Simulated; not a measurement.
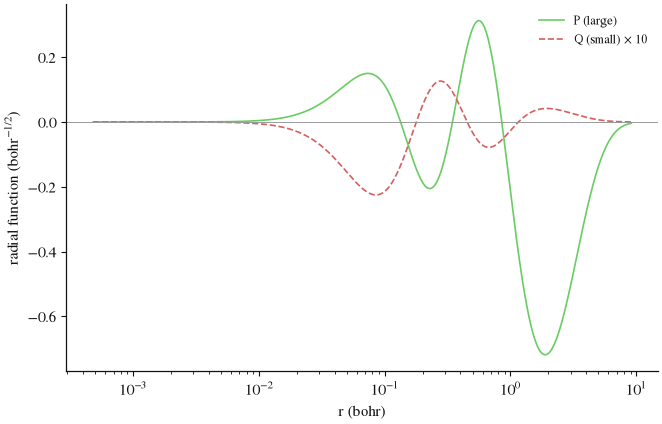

System: Rf²⁺ (Z = 104, 102 electrons), configuration [Rn] 5f14 6d1 7s1 (open shells shared over both j by 2j + 1). Computed with the in-house radial solver: Dirac Kohn-Sham, PBE, spin-unpolarised, spherical densities, finite nucleus.

The plot shows the large and small radial components of the 6d5/2 spinor.

Question: Read the plot.

Answer: The spinor has κ = −3: the large component has l = 2 and 3 radial nodes (r = 0.134, 0.346 and 0.853 bohr), the small one has l = 3. The small component carries 0.011 % of the norm; ⟨r⟩ = 2.34 bohr and the eigenvalue is −16.6 eV.

The run behind this took 0.2 s (wall time) on one thread (processor not recorded).
